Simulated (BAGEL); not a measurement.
# CH8BN (SMILES [BH3-][NH2+]C): HF/STO-3G (density fitting with qzvpp-jkfit)

What is the vertical singlet–triplet gap of CH8BN at HF/STO-3G (density fitting with qzvpp-jkfit)? 

Program for the calculation: BAGEL 1.2.2.

### Step 1. Starting point

The species is CH8BN (11 atoms), meant as a singlet with charge 0. As SMILES, `[BH3-][NH2+]C`. The coordinates come from a PBE0-D4/def2-TZVP relaxation.

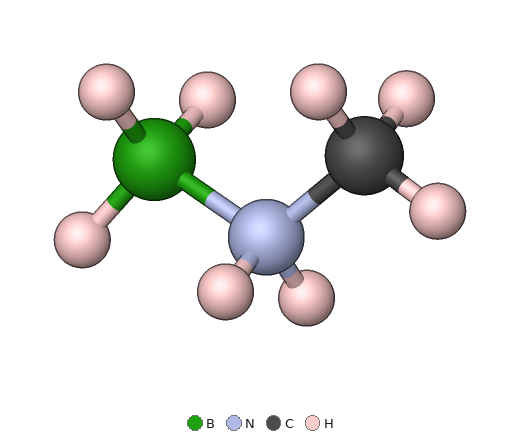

The structure, seen from a chosen angle (boron green, nitrogen light blue, carbon dark grey, hydrogen pink).

### Step 2. A single-point energy at HF/STO-3G (density fitting with qzvpp-jkfit)

Contents of job.json:

```json
{ "bagel" : [

{
  "title" : "molecule",
  "basis" : "sto-3g",
  "df_basis" : "qzvpp-jkfit",
  "angstrom" : true,
  "geometry" : [
    { "atom" : "B", "xyz" : [   -0.828400,    1.032000,   -0.205100 ] },
    { "atom" : "N", "xyz" : [   -0.349500,   -0.497500,    0.070800 ] },
    { "atom" : "C", "xyz" : [    1.107800,   -0.661100,    0.155200 ] },
    { "atom" : "H", "xyz" : [   -2.040900,    0.991000,   -0.245400 ] },
    { "atom" : "H", "xyz" : [   -0.325100,    1.341700,   -1.265700 ] },
    { "atom" : "H", "xyz" : [   -0.402900,    1.677500,    0.731200 ] },
    { "atom" : "H", "xyz" : [   -0.783500,   -0.815200,    0.932300 ] },
    { "atom" : "H", "xyz" : [   -0.721000,   -1.084700,   -0.669900 ] },
    { "atom" : "H", "xyz" : [    1.475700,   -0.024100,    0.957600 ] },
    { "atom" : "H", "xyz" : [    1.543500,   -0.317100,   -0.781300 ] },
    { "atom" : "H", "xyz" : [    1.389800,   -1.699400,    0.341100 ] }
  ]
},
{
  "title" : "hf"
},
{
  "title" : "print",
  "file" : "orbitals.molden",
  "orbitals" : true
}

]}
```

The run is started by

```console
BAGEL_NUM_THREADS=1 BAGEL job.json > job.out
```

Log:

```text
* using 1 threads per process

  ===============================================================
  ===============================================================

  *** Geometry ***

  { "atom" : "B", "xyz" : [     -1.565449,      1.950197,     -0.387583 ] },
  { "atom" : "N", "xyz" : [     -0.660459,     -0.940139,      0.133793 ] },
  { "atom" : "C", "xyz" : [      2.093439,     -1.249298,      0.293285 ] },
  { "atom" : "H", "xyz" : [     -3.856742,      1.872719,     -0.463739 ] },
  { "atom" : "H", "xyz" : [     -0.614350,      2.535446,     -2.391826 ] },
  { "atom" : "H", "xyz" : [     -0.761371,      3.170016,      1.381768 ] },
  { "atom" : "H", "xyz" : [     -1.480600,     -1.540505,      1.761792 ] },
  { "atom" : "H", "xyz" : [     -1.362493,     -2.049786,     -1.265928 ] },
  { "atom" : "H", "xyz" : [      2.788669,     -0.045542,      1.809602 ] },
  { "atom" : "H", "xyz" : [      2.916792,     -0.599232,     -1.476443 ] },
  { "atom" : "H", "xyz" : [      2.626341,     -3.211401,      0.644586 ] },

  Number of auxiliary basis functions:      371

  Since a DF basis is specified, we compute 2- and 3-index integrals:
    o Being stored without compression. Storage requirement is 0.002 GB

  Number of basis functions:       23
  Number of electrons      :       26

    * METHOD: MOLECULE                             0.09

  *** RHF ***

  === Nuclear Repulsion ===
    82.5263500521

      * DIIS with orbital gradients will be used.

  === RHF iteration (sto-3g) ===
      0       -120.12767153          0.01420939           0.00
      1       -120.16894880          0.00381897           0.01
      2       -120.17175270          0.00107630           0.00
      3       -120.17200787          0.00014818           0.00
      4       -120.17201228          0.00003893           0.00
      5       -120.17201266          0.00000548           0.00
      6       -120.17201267          0.00000111           0.00
      7       -120.17201267          0.00000013           0.00
      8       -120.17201267          0.00000003           0.00
      9       -120.17201267          0.00000001           0.00
    * SCF iteration converged.

    * Permanent dipole moment:
           (   -0.756059,     2.139906,    -0.389288) a.u.

    * METHOD: HF                                   0.09

    * METHOD: PRINT                                0.00

  ===============================================================
```

It took 0.46 s on 1 thread of Intel Xeon Platinum 8488C (Sapphire Rapids), shared host; peak memory 0.08 GiB.

### Step 3. The triplet, same level

job.json, as its differences from that of step 2:

```diff
@@ -6,3 +6,3 @@
   "df_basis" : "qzvpp-jkfit",
-  "angstrom" : true,
+  "angstrom" : "true",
   "geometry" : [
@@ -22,3 +22,4 @@
 {
-  "title" : "hf"
+  "title" : "uhf",
+  "nopen" : 2
 },
@@ -27,3 +28,3 @@
   "file" : "orbitals.molden",
-  "orbitals" : true
+  "orbitals" : "true"
 }
```

The run is started by

```console
BAGEL_NUM_THREADS=1 BAGEL job.json > job.out
```

Log:

```text
* using 1 threads per process

  ===============================================================
  ===============================================================

  *** Geometry ***

  { "atom" : "B", "xyz" : [     -1.565449,      1.950197,     -0.387583 ] },
  { "atom" : "N", "xyz" : [     -0.660459,     -0.940139,      0.133793 ] },
  { "atom" : "C", "xyz" : [      2.093439,     -1.249298,      0.293285 ] },
  { "atom" : "H", "xyz" : [     -3.856742,      1.872719,     -0.463739 ] },
  { "atom" : "H", "xyz" : [     -0.614350,      2.535446,     -2.391826 ] },
  { "atom" : "H", "xyz" : [     -0.761371,      3.170016,      1.381768 ] },
  { "atom" : "H", "xyz" : [     -1.480600,     -1.540505,      1.761792 ] },
  { "atom" : "H", "xyz" : [     -1.362493,     -2.049786,     -1.265928 ] },
  { "atom" : "H", "xyz" : [      2.788669,     -0.045542,      1.809602 ] },
  { "atom" : "H", "xyz" : [      2.916792,     -0.599232,     -1.476443 ] },
  { "atom" : "H", "xyz" : [      2.626341,     -3.211401,      0.644586 ] },

  Number of auxiliary basis functions:      371

  Since a DF basis is specified, we compute 2- and 3-index integrals:
    o Being stored without compression. Storage requirement is 0.002 GB

  Number of basis functions:       23
  Number of electrons      :       26

    * METHOD: MOLECULE                             0.09

  *** Open-shell HF ***

  === Nuclear Repulsion ===
    82.5263500521

      * DIIS with orbital gradients will be used.

  === UHF iteration (sto-3g) ===
      0       -119.56819419          0.02498588           0.01
      1       -119.61673561          0.00892455           0.01
      2       -119.62796927          0.00535429           0.01
      3       -119.63355164          0.00358957           0.01
      4       -119.63992546          0.00231058           0.01
      5       -119.64318900          0.00134176           0.01
      6       -119.64484790          0.00077295           0.01
      7       -119.64552796          0.00045924           0.01
      8       -119.64577864          0.00018371           0.01
      9       -119.64581797          0.00019150           0.01
     10       -119.64585457          0.00012658           0.01
     11       -119.64588630          0.00008241           0.01
     12       -119.64590230          0.00003964           0.01
     13       -119.64590634          0.00001546           0.01
     14       -119.64590681          0.00000549           0.01
     15       -119.64590685          0.00000365           0.01
     16       -119.64590687          0.00000263           0.01
     17       -119.64590688          0.00000169           0.01
     18       -119.64590688          0.00000123           0.01
     19       -119.64590688          0.00000114           0.01
     20       -119.64590688          0.00000107           0.01
     21       -119.64590688          0.00000101           0.01
     22       -119.64590689          0.00000074           0.01
     23       -119.64590689          0.00000052           0.01
     24       -119.64590689          0.00000039           0.01
     25       -119.64590689          0.00000029           0.01
     26       -119.64590689          0.00000012           0.01
     27       -119.64590689          0.00000007           0.01
     28       -119.64590689          0.00000003           0.01
     29       -119.64590689          0.00000002           0.01
     30       -119.64590689          0.00000001           0.01
     31       -119.64590689          0.00000001           0.01
    * SCF iteration converged.

    * S^2 (UHF) is 2.0080

    * Permanent dipole moment:
           (    0.393951,     1.341110,    -0.211156) a.u.

    * METHOD: UHF                                  0.31

    * METHOD: PRINT                                0.00

  ===============================================================
```

It took 0.78 s on 1 thread of Intel Xeon Platinum 8488C (Sapphire Rapids), shared host; peak memory 0.08 GiB.

### Step 4. Outcome

Level: HF/STO-3G (density fitting with qzvpp-jkfit).

| quantity | value |
| --- | --- |
| singlet: total energy | -120.17201 Eh |
| singlet: dipole moment | 5.85 D |
| singlet: HOMO energy | -9.35 eV |
| singlet: LUMO energy | 14.33 eV |
| singlet: HOMO–LUMO gap | 23.68 eV |
| triplet: total energy | -119.64591 Eh |
| triplet: dipole moment | 3.59 D |
| triplet: ⟨S²⟩ | 2.008 |
| vertical energy of the triplet above the singlet | 14.316 eV |

At this shape the triplet lies 14.32 eV (330 kcal/mol) above the singlet. In a minimal basis such a difference can be off by several eV, whatever the method.
